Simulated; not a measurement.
Run report: Ga$_{2}$SbP, Wannier-function calculation

Ga$_{2}$SbP (P-4m2, 4 atoms in the cell), computed with DFT, PBE, plane waves, PAW, no spin polarisation.

The structure was built on a prototype by a generator; it need not be a known phase. The geometry comes from this level: r2SCAN. It belongs to a series of runs on one base structure; here: loose tolerance. Figures and captions count atoms from 1; the log counts them from 0 in places.

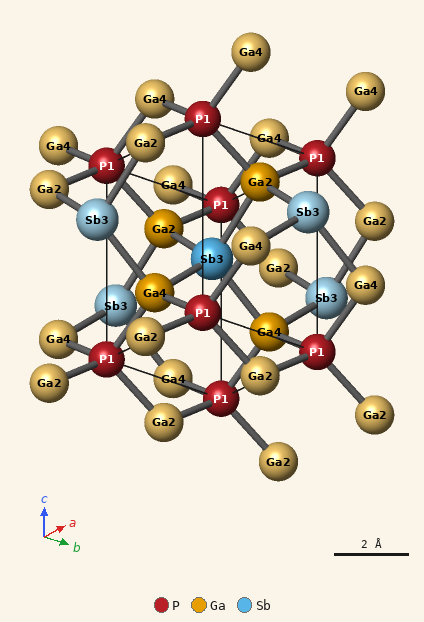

**Figure 1.** The structure (ball-and-stick view of the cell of the calculation, seen at an oblique angle; neighbours outside the cell are drawn fainter; atoms are numbered from 1 in the order of the input). Near neighbours in the crystal (not all of them lie inside the picture): P has 4 Ga at 2.42 Å; Ga has 2 P at 2.42 Å and 2 Sb at 2.60 Å; Sb has 4 Ga at 2.60 Å.

## Input file
```yaml
crystal:
  lattice:
    - [4.0926218735, 0.0, 0.0]
    - [0.0, 4.0926218735, 0.0]
    - [0.0, 0.0, 5.8034925837]
  atoms:
    - { symbol: P, position: [0.0, 0.0, 0.0] }
    - { symbol: Ga, position: [0.0, 0.5, 0.7759653736] }
    - { symbol: Sb, position: [0.5, 0.5, 0.5] }
    - { symbol: Ga, position: [0.5, 0.0, 0.2240346264] }
kpoints:
  mp_grid: { grid: [6, 6, 4] }
  band_path:
    path:
      - [[0.0, 0.0, 0.0], [0.0, 0.5, 0.0], [0.5, 0.5, 4.276998825448e-33], [0.0, 0.0, 0.0], [7.826287817767e-50, 0.0, 0.5], [7.826287817767e-50, 0.5, 0.5], [0.5, 0.5, 0.5], [7.826287817767e-50, 0.0, 0.5]]
      - [[0.0, 0.5, 0.0], [7.826287817767e-50, 0.5, 0.5]]
      - [[0.5, 0.5, 4.276998825448e-33], [0.5, 0.5, 0.5]]
    npoints: 10
hamiltonian:
  xc: pbe
scf:
  occupations: { method: fermi_dirac, width: 0.02 }
  n_extra_bands: 6
output:
  forces: false
  stress: false
  eigenvalues: true
  wannier:
    kmesh: [4, 4, 4]
    projections: [{ species: P, l: s, shell: 3 }, { species: P, l: p, shell: 3 }]
    minimise: true
    write_hr: true
    conv_tol: 0.001
    max_iter: 1000
  write_density: true
  write_potential: true
  elf: true
  volumetric_format: npy
```

## File wannier.win
```
! dft wannier90 interface
! projections by site (counted from 0) and shell: 0 3S, 0 3P
! states of the run's bands (counted from 1): combinations of 16-22
! their least projectability: 0.5129
num_bands = 4
num_wann  = 4
num_iter  = 2000
conv_tol = 1e-3
conv_window = 5
guiding_centres = true
write_hr = true

begin unit_cell_cart
Ang
             4.0926218735                      0.0                      0.0
                      0.0             4.0926218735                      0.0
                      0.0                      0.0             5.8034925837
end unit_cell_cart

begin atoms_frac
P                        0.0                      0.0                      0.0
Ga                       0.0                      0.5             0.7759653736
Sb                       0.5                      0.5                      0.5
Ga                       0.5                      0.0             0.2240346264
end atoms_frac

mp_grid = 4 4 4
```

Machine: 4 threads of Arm Neoverse V2, 24 GiB of memory available, shared host.

Launched with:
```bash
dft run input.yaml --threads 4 --pin off --max-ram 3686MiB --backend cpu --events-out ev --progress --plain --runs-dir out
```

## Log
```
scf.n_extra_bands = 6 over 23 filled bands (N_el = 46.0): the run solves 29 bands
Engine: dft, aarch64-unknown-linux-gnu
Pseudopotentials: kind: paw
Pseudopotential: P, paw, valence charge 5, recommended cutoff 420 eV (normal), P.paw
Pseudopotential: Ga, paw, valence charge 13, recommended cutoff 420 eV (normal), Ga.paw
Pseudopotential: Sb, paw, valence charge 15, recommended cutoff 420 eV (normal), Sb.paw
Functional definition: PBE
  parameter kappa = 0.804
  parameter beta = 0.06672455060314922
  exchange = pbe_x(kappa = kappa, mu = beta*pi^2/3)
  correlation = pbe_c(beta = beta)
Crystal: 4 atoms, lattice volume = 97.206 Å³
Basis set: ecut = 420 eV, 1891 PW (Γ)
Bands: 29, of which v1, the nominal top of the filled ones, is band 23 counted from 1 (22 counted from 0)
Symmetry: 8 space group operations
Space group: P-4m2 (ITA 115), of the structure as read, at distance tolerance 4.6e-5 Å
k-points: 30 of 144 (time reversal used)
Non-local potential: P, projectors of the file, l = 0: 2, l = 1: 2, l = 2: 2
Non-local potential: Ga, projectors of the file, l = 0: 2, l = 1: 2, l = 2: 3, l = 3: 1
Non-local potential: Sb, projectors of the file, l = 0: 2, l = 1: 2, l = 2: 2, l = 3: 2
PAW form: soft (Blöchl's): semilocal exchange-correlation on the pseudo side does not see the compensation charge
PAW one-centre angular grid: P, 110 points (default); XC on 64 Gauss nodes
PAW one-centre angular grid: Ga, 590 points (default); XC on 64 Gauss nodes
PAW one-centre angular grid: Sb, 590 points (default); XC on 64 Gauss nodes
Initial density: superposition of atomic densities (neutral atoms: chi_scale 0, normalization atom), corrected by the library's trained network
Initial wavefunctions: pseudopotential atomic-orbital guess
Functional: x = pbe(κ = 0.804, μ = 0.2195149727645171), c = pbe(β = 0.06672455060314922)
SCF iter   1: F=—  HF=-14807.066884 eV  |F-HF|=—  |Δ(HF+E_count)|=         —  Δρ=2.01e-3  dr2=8.55e-3  ethr=1.77e-3  ⟨swp⟩=7.4  Hψ=4238  notcnv=0
preconditioner: auto → Resta (q_TF=auto, 2.408 Å⁻¹)  ε∞=3.5  [insulator: Δε(μ)=0.167 eV  Ē_g=14.220 eV  σ=0.020 eV  W_gap=0.97  n_scr=20 (ndim 8)  ℏωp=22.6 eV  f_vac=0.039  D(μ)=0.03/eV (n_scr^D=0)  ε∞_Penn≈3.5]
SCF iter   2: F=—  HF=-14807.062423 eV  |F-HF|=—  |Δ(HF+E_count)|=   4.46e-3  Δρ=9.20e-4  dr2=1.00e-3  ethr=1.86e-5  ⟨swp⟩=2.7  Hψ=1973  notcnv=0  defer=48
SCF iter   3: F=—  HF=-14807.062221 eV  |F-HF|=—  |Δ(HF+E_count)|=   2.02e-4  Δρ=4.41e-4  dr2=2.39e-4  ethr=2.18e-6  ⟨swp⟩=2.0  Hψ=1367  notcnv=0  defer=48
SCF iter   4: F=—  HF=-14807.062232 eV  |F-HF|=—  |Δ(HF+E_count)|=   1.14e-5  Δρ=1.96e-4  dr2=4.84e-5  ethr=5.19e-7  ⟨swp⟩=2.0  Hψ=1347  notcnv=0  defer=48
SCF iter   5: F=—  HF=-14807.062257 eV  |F-HF|=—  |Δ(HF+E_count)|=   2.43e-5  Δρ=5.65e-5  dr2=4.67e-6  ethr=1.05e-7  ⟨swp⟩=2.0  Hψ=1051  notcnv=0  defer=48
SCF iter   6: F=—  HF=-14807.062261 eV  |F-HF|=—  |Δ(HF+E_count)|=   4.58e-6  Δρ=1.83e-5  dr2=3.56e-7  ethr=1.01e-8  ⟨swp⟩=2.6  Hψ=1466  notcnv=0  defer=48
SCF iter   7: F=-14807.062262 eV  HF=-14807.062262 eV  |F-HF|=1.86e-8  |Δ(HF+E_count)|=   6.50e-7  Δρ=3.74e-6  dr2=1.37e-8  ethr=2.17e-10  ⟨swp⟩=8.1  Hψ=2997  notcnv=0
SCF 1 converged in 7 iterations: F = -14807.062262 eV  dr2 = 1.37e-8
  greatest PAW one-centre occupation: 0.995 electrons in one spin orbital (limit 2), on the Sb atom at site 2 (counted from 0), in its partial waves of l = 2
```

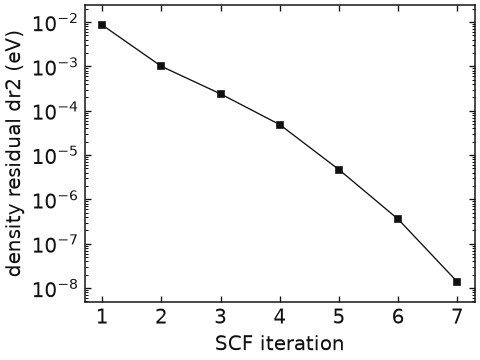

**Figure 2.** Convergence of the self-consistent field: density residual dr2 against the SCF iteration. The residual falls at every step.

```
NSCF: frozen V_eff on 93 k-points
NSCF: frozen V_eff on 21 k-points
WARN: eigensolver did not converge in 4 slots of this pass, the one above among them; of largest residual over every band (k=14): 1 band(s) unlocked (lowest unlocked band 28, counted from 0; max residual 7.66e-5 eV among the unlocked bands, 7.66e-5 eV over every band); of lowest unlocked band (k=5): band 28
the Wannier pass solved 21 of the 64 points of its mesh, and has the states at the others by symmetry: states obtained by the crystal's operations at points that were solved too leave a residual of 3.85e-13 eV (read by the count's bands and the next), within 8.33e-6 eV
SCF converged after 7 iterations
Free energy (F): -14807.062262 eV
Harris-Foulkes:  -14807.062262 eV  (|F-HF|=1.86e-8)
Internal energy: -14807.062165 eV  (E = F + TS)
E sigma→0 (E₀):  -14807.062214 eV
Entropy (-TS):   -0.000096 eV (-0.024 meV/atom)
Fermi energy:    7.772481 eV
--- Per-component energies (eV) ---
  E_band       = -314.832901
  E_kinetic    = 508.939671
  E_local      = -6151.551358  (includes V_loc(G=0)·N_el)
  E_nonlocal   = 1246.213784
  E_hartree    = 2840.526312
  E_xc         = -337.786607
  E_vxc        = -272.629397  (∫ρ·V_xc dr)
  E_paw        = -9123.674781  (= ΣΔE_a)
  E_vpaw       = -1326.856221  (= ΣTr[D̂ρ^β])
  E_aug_tail   = -0.000230  (compensation charges beyond the density's cutoff)
  E_ewald      = -3789.728957
  E_smearing   = -0.000096  (= −TS)
  E_closure    = 0.000000  (closes the sum)
  Σ components = -14807.062262   (vs F -14807.062262, Δ=0.00e0)
--- Band table (eV; the first three rows and the last of 30) ---
  k-point 0: bands = ["-20.8591", "-20.8591", "-20.8522", "-20.8430", "-20.8237", "-7.4005", "-7.3290", "-7.3290", "-7.3226", "-7.2851", "-7.2851", "-7.2830", "-7.2631", "-7.2554", "-7.2428", "-4.5236", "-1.7467", "0.7433", "4.6894", "4.6894", "7.4416", "7.6927", "7.6927", "7.8377", "8.6548", "9.4278", "10.8315", "10.8315", "10.9747"]
  k-point 1: bands = ["-20.8591", "-20.8591", "-20.8522", "-20.8430", "-20.8237", "-7.3936", "-7.3317", "-7.3237", "-7.3237", "-7.2908", "-7.2908", "-7.2814", "-7.2646", "-7.2553", "-7.2430", "-4.3143", "-2.4402", "1.7471", "4.8726", "4.8726", "5.6346", "7.0952", "7.0952", "8.4798", "9.2797", "9.9912", "10.8279", "11.7682", "11.7682"]
  k-point 2: bands = ["-20.8591", "-20.8591", "-20.8522", "-20.8430", "-20.8237", "-7.3838", "-7.3439", "-7.3154", "-7.3154", "-7.2996", "-7.2996", "-7.2782", "-7.2675", "-7.2551", "-7.2432", "-3.9399", "-3.1392", "3.4224", "3.7715", "5.1403", "5.1403", "6.5255", "6.5255", "8.6907", "9.3166", "10.4756", "11.2609", "13.4229", "13.4229"]
  k-point 29: bands = ["-20.8617", "-20.8617", "-20.8376", "-20.8375", "-20.8281", "-7.4045", "-7.3750", "-7.3204", "-7.2904", "-7.2904", "-7.2835", "-7.2626", "-7.2626", "-7.2575", "-7.2575", "-2.3896", "-1.0482", "0.8579", "0.8579", "4.0628", "4.0628", "4.1725", "4.2892", "11.5743", "11.5743", "11.8127", "12.1716", "12.5521", "12.8410"]
Wannier search: line search 1 of at most 1000: gauge-dependent spread (as the search counts it) 3.1998534 Å², largest recent change 1.2e-1 Å² and fall left 1.1e-3 Å² against conv_tol 1.0e-3 Å², 0 stops escaped
```

## File v_z.tsv
```
# z_ang	v_es[eV]	v_tot[eV]
# format = dft-planar-average/11
# xc	pbe
# density_cutoff_ev	1680
# datasets	P=:simpson_from_first_knot:soft	Ga=:simpson_from_first_knot:soft	Sb=:simpson_from_first_knot:soft
# lattice	4.092621873	0.000000000	0.000000000
# lattice	0.000000000	4.092621873	0.000000000
# lattice	0.000000000	0.000000000	5.803492584
# sites	4
# site	15	0.000000000	0.000000000	0.000000000
# site	31	0.000000000	2.046310937	4.503309291
# site	51	2.046310937	2.046310937	2.901746292
# site	31	2.046310937	0.000000000	1.300183293
0.000000	1.883554e0	-7.367242e0
0.145087	2.092453e0	-7.117658e0
0.290175	2.678698e0	-6.437054e0
0.435262	3.441351e0	-5.609697e0
0.580349	4.174801e0	-4.879474e0
0.725437	4.748819e0	-4.371001e0
0.870524	5.044184e0	-4.152032e0
1.015611	5.126448e0	-4.110767e0
1.160699	5.157233e0	-4.079921e0
1.305786	5.195378e0	-4.006542e0
1.450873	5.262495e0	-3.869729e0
1.595960	5.362891e0	-3.666751e0
1.741048	5.457825e0	-3.446559e0
1.886135	5.447170e0	-3.353067e0
2.031222	5.296273e0	-3.492069e0
2.176310	5.040223e0	-3.859692e0
2.321397	4.658919e0	-4.469418e0
2.466484	4.237762e0	-5.175986e0
2.611572	3.913867e0	-5.757072e0
2.756659	3.716746e0	-6.119211e0
2.901746	3.652180e0	-6.241014e0
3.046834	3.716746e0	-6.119211e0
3.191921	3.913867e0	-5.757072e0
3.337008	4.237762e0	-5.175986e0
3.482096	4.658919e0	-4.469418e0
3.627183	5.040223e0	-3.859692e0
3.772270	5.296273e0	-3.492069e0
3.917357	5.447170e0	-3.353067e0
4.062445	5.457825e0	-3.446559e0
4.207532	5.362891e0	-3.666751e0
4.352619	5.262495e0	-3.869729e0
4.497707	5.195378e0	-4.006542e0
4.642794	5.157233e0	-4.079921e0
4.787881	5.126448e0	-4.110767e0
4.932969	5.044184e0	-4.152032e0
5.078056	4.748819e0	-4.371001e0
5.223143	4.174801e0	-4.879474e0
5.368231	3.441351e0	-5.609697e0
5.513318	2.678698e0	-6.437054e0
5.658405	2.092453e0	-7.117658e0
```

## File wannier.spreads.toml
```
omega_i_ang2 = 13.952769155934504
omega_d_ang2 = 0.05994875941282684
omega_od_ang2 = 0.7348448677937232
omega_total_ang2 = 14.747562783141055
least_projectability = 0.5129195064053836
b_vectors_match_mmn = true
n_iter = 17
converged = true
rejected_fitted_steps = 1

[[wannier]]
r = [-0.000000028222893546280297, 0.7741309869049878, -0.5064063824193518]
spread = 3.686890633444858

[[wannier]]
r = [0.7741310231503266, -0.000000025683907975076, 0.5064063107828913]
spread = 3.686890634703562

[[wannier]]
r = [-0.7741309123373329, 0.000000000016014685266981902, 0.5064064789624093]
spread = 3.68689073910386

[[wannier]]
r = [-0.000000053972260698379286, -0.7741309444594034, -0.50640640780176]
spread = 3.6868907758886356

[[curvature_check]]
after_line_search = 7
omega_tilde_before_ang2 = 3.1978895039593795
krylov_steps = 27
lowest_ritz_value_ang2 = -2.846965702884081
residual_ang2 = 1.7169920446985843e-9
settled = true
first_negative_step = 2
curvature_along_ang2 = -2.8553479853334274
angle_rad = 1.063360736766258
omega_tilde_after_ang2 = 1.9703803929748658
outcome = "escaped"

[[curvature_check]]
after_line_search = 17
omega_tilde_before_ang2 = 0.79479362720655
krylov_steps = 23
lowest_ritz_value_ang2 = 3.090928272802286
residual_ang2 = 1.5421874744055615e-8
settled = true
outcome = "no-negative-curvature"
```

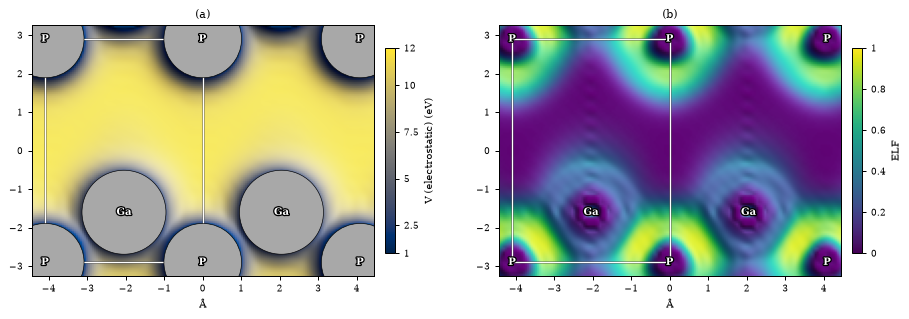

**Figure 3.** (a) electrostatic potential (local pseudopotential plus Hartree) felt by an electron; (b) ELF on the (010) plane of the conventional cell. Grey discs, where drawn, cover atomic cores. Atoms in the plane: P and Ga. Ga–P (2.42 Å): the ELF is about 0.75 at the midpoint. Outside the cores the potential energy rises away from the atoms and is highest about 2.6 Å from the nearest atoms; outside the discs it spans about 10 eV, and its zero is arbitrary. In a PAW calculation such maps are meaningful between the atoms, not at the nuclei.

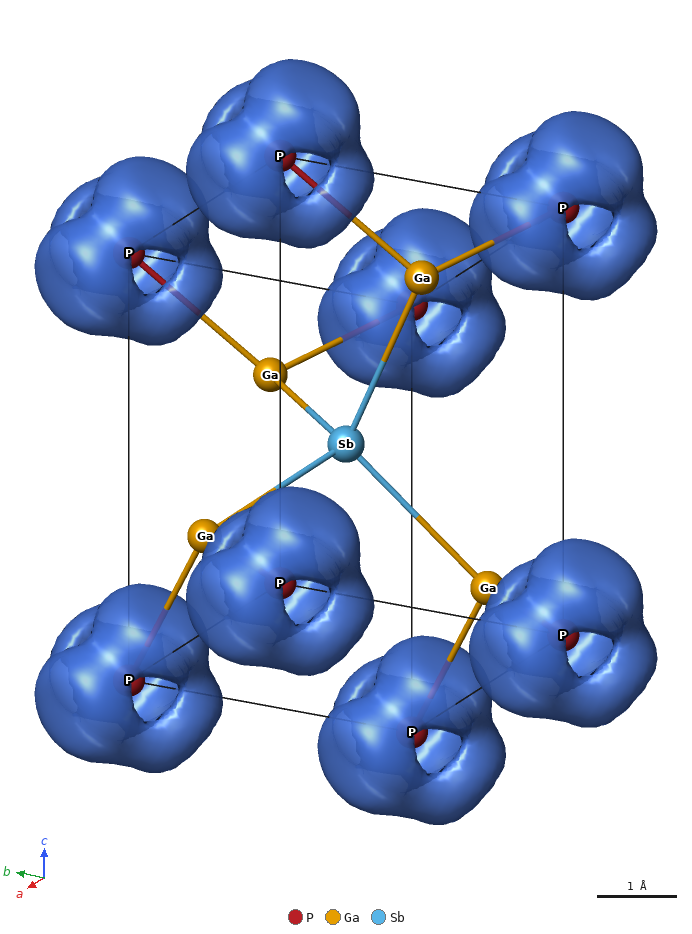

**Figure 4.** Isosurface of the electron localisation function at 0.75 (blue), seen at an oblique angle. Core shells and regions of very low density are left out. Sticks mark near contacts. The outline is the cell set on symmetry axes. Values along the shortest contacts: Ga–P (2.42 Å): the ELF is about 0.75 at the midpoint. Ga–Sb (2.60 Å): the ELF peaks at about 0.70 between the atoms.

## Summary

- outcome: converged
- space group (tolerance 0.01 Å): P-4m2 (115)
- electrons treated: 46
- free energy: −14807.0623 eV
- total spread of the Wannier functions: 14.748 Å²
- Fermi energy: 7.772 eV
- band gap: 0.14 eV
- wall time: 5.4 s (CPU time 20 s)
- peak memory: 0.45 GiB

Settings chosen away from the usual ones: loose tolerance. The program warns: the eigensolver left some states unconverged.
